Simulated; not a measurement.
## Mending a single-point calculation on Re

System: Re (P6₃/mmc, 2 atoms in the cell).
Method of run A: DFT, PBE, plane waves, PAW, spin-orbit coupling.

Text and figures count atoms from 1; the logs count them from 0 in places.

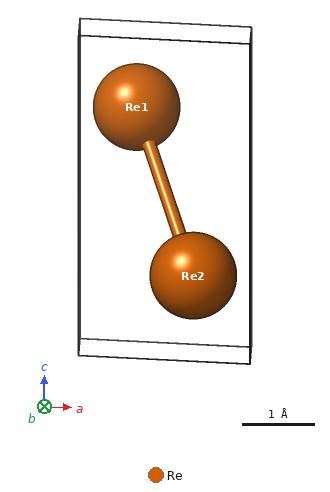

The structure as given in the input (ball-and-stick view of the cell of the calculation, seen at an oblique angle; atoms are numbered from 1 in the order of the input).

## Input file, run A
```yaml
crystal:
  lattice:
    - [2.7748915347, 0.0, 0.0]
    - [-1.3874457673, 2.4031265618, 0.0]
    - [0.0, 0.0, 4.4841313239]
  atoms:
    - { symbol: Re, position: [0.3333333333, 0.6666666667, 0.75] }
    - { symbol: Re, position: [0.6666666667, 0.3333333333, 0.25] }
basis:
  ecutwfc: 420
kpoints:
  mp_grid: { grid: [15, 15, 8] }
hamiltonian:
  xc: pbe
scf:
  occupations: { method: gaussian, width: 0.1 }
  max_iter: 50
output:
  forces: true
  eigenvalues: true
  stress: true
magnetization:
  noncollinear: true
  spin_orbit: true
  spin_polarized: [1, 2]
```

Launched with:
```bash
dft run input.yaml --threads 2 --pin off --max-ram 5632MiB --backend cpu --events-out ev --progress --plain --runs-dir out
```

Hardware: 2 threads of Arm Neoverse V1, 24 GiB of memory available, shared host.

## Output (run A)
```
Error: YAML parse error: error: line 25 column 19: expected string scalar
  --> <input>:25:19
   |
23 |   noncollinear: true
24 |   spin_orbit: true
25 |   spin_polarized: [1, 2]
   |                   ^ expected string scalar
```

What should be changed in this input?

Answer. A setting was made wrong on purpose: a value of the wrong type (`magnetization.spin_polarized`). The program refused the input: “YAML parse error: error: line 25 column 19: expected string scalar --> <input>:25:19 | 23 | noncollinear: true 24 | spin_orbit: true 25 | spin_polarized: [1, 2] | ^ expected string scalar”

A run of the same system that converges differs from this input as follows (lines with − go, lines with + come):
```diff
-  max_iter: 50
-  spin_polarized: [1, 2]
```

## Output, shortened to warnings, some set-up lines, iterations and results (run B)
```
Basis set: ecut = 420 eV, 579 PW (Γ), exchange–correlation on 40×40×60 points (8 copies of the dense FFT grid, shifted against one another)
Symmetry: 24 space group operations + 24 with time reversal
k-points: 135 of 1800
Initial density: superposition of atomic densities (chi_scale 0.1, normalization cell)
[...]
SCF iter   1: F=—  HF=-21790.379452 eV  |F-HF|=—  |Δ(HF+E_count)|=         —  Δρ=6.06e-2  dr2=1.03e0  dr2_m=0.00e0 (ungated)  ethr=3.10e-3  |M|=0.00e0 ∫|m|=0.00e0 μB  …
SCF iter   2: F=—  HF=-21790.197880 eV  |F-HF|=—  |Δ(HF+E_count)|=   1.82e-1  Δρ=4.47e-2  dr2=5.48e-1  dr2_m=0.00e0 (ungated)  ethr=3.10e-3  |M|=0.00e0 ∫|m|=0.00e0 μB  …
SCF iter   3: F=—  HF=-21789.998021 eV  |F-HF|=—  |Δ(HF+E_count)|=   2.00e-1  Δρ=3.00e-3  dr2=9.66e-4  dr2_m=0.00e0 (ungated)  ethr=1.83e-3  |M|=0.00e0 ∫|m|=0.00e0 μB  …
SCF iter   4: F=—  HF=-21789.999343 eV  |F-HF|=—  |Δ(HF+E_count)|=   1.32e-3  Δρ=4.11e-4  dr2=3.72e-5  dr2_m=0.00e0 (ungated)  ethr=3.22e-6  |M|=0.00e0 ∫|m|=0.00e0 μB  …
SCF iter   5: F=—  HF=-21789.999340 eV  |F-HF|=—  |Δ(HF+E_count)|=   2.23e-6  Δρ=4.55e-5  dr2=3.80e-7  dr2_m=0.00e0 (ungated)  ethr=1.24e-7  |M|=0.00e0 ∫|m|=0.00e0 μB  …
SCF iter   6: F=-21789.999340 eV  HF=-21789.999340 eV  |F-HF|=1.30e-8  |Δ(HF+E_count)|=   2.95e-8  Δρ=1.10e-5  dr2=2.61e-8  dr2_m=0.00e0 (ungated)  ethr=3.33e-10  |M|=0.00e0 …
SCF 1 converged in 6 iterations: F = -21789.999340 eV  dr2 = 2.61e-8
SCF converged after 6 iterations
Magnetization: |M| = 0.0000 μB,  M = (+0.0000, +0.0000, +0.0000) μB
Absolute magnetization: 0.0000 μB (∫|m|)
  site 0: m = (+0.0000, +0.0000, +0.0000) μB, |m| = 0.0000 μB  (R = 1.14 Å)
  site 1: m = (+0.0000, +0.0000, +0.0000) μB, |m| = 0.0000 μB  (R = 1.14 Å)
Free energy (F): -21789.999340 eV
Harris-Foulkes:  -21789.999340 eV  (|F-HF|=1.30e-8)
Internal energy: -21789.992672 eV  (E = F + TS)
E sigma→0 (E₀):  -21789.996006 eV
Entropy (-TS):   -0.006669 eV (-3.334 meV/atom)
Fermi energy:    23.569971 eV
--- Per-component energies (eV) ---
  E_band       = -162.280650
  E_kinetic    = 1080.392830
  E_local      = -1538.388759  (includes V_loc(G=0)·N_el)
  E_nonlocal   = 84.868904
  E_hartree    = 550.685957
  E_xc         = -805.746176
  E_vxc        = -607.253551  (∫ρ·V_xc dr)
  E_paw        = -17363.489706  (= ΣΔE_a)
  E_vpaw       = -283.270086  (= ΣTr[D̂ρ^β])
  E_aug_tail   = -0.000148  (compensation charges beyond the density's cutoff)
  E_ewald      = -3798.315575
  E_smearing   = -0.006669  (= −TS)
  E_closure    = -0.000000  (closes the sum)
  Σ components = -21789.999340   (vs F -21789.999340, Δ=0.00e0)
--- Forces (eV/Å), atoms counted from 1 ---
  atom   1  Re     0.00000000     0.00000000     0.00000000
  atom   2  Re    -0.00000000    -0.00000000     0.00000000
  max |Σ_I F_I| component: 1.39e-17 eV/Å
--- Stress (GPa, compression-positive) ---
        0.603878       0.000000       0.000000
        0.000000       0.603878       0.000000
        0.000000       0.000000       0.396526
  P = ⅓ Tr σ = 0.5348 GPa (5.348 kbar)
```

## The two runs side by side

```csv
quantity,run A,run B
outcome,refused,converged
free energy per atom (eV),–,−10894.9997
gap on the mesh (eV),–,0.00
net moment of the cell (μB),–,0.00
absolute moment of the cell (μB),–,0.00
pressure (GPa),–,0.53
volume per atom (Å³),–,14.95
largest force (eV/Å),–,0.000
SCF iterations,–,6
irreducible k-points,–,135
plane waves at Γ,–,579
```
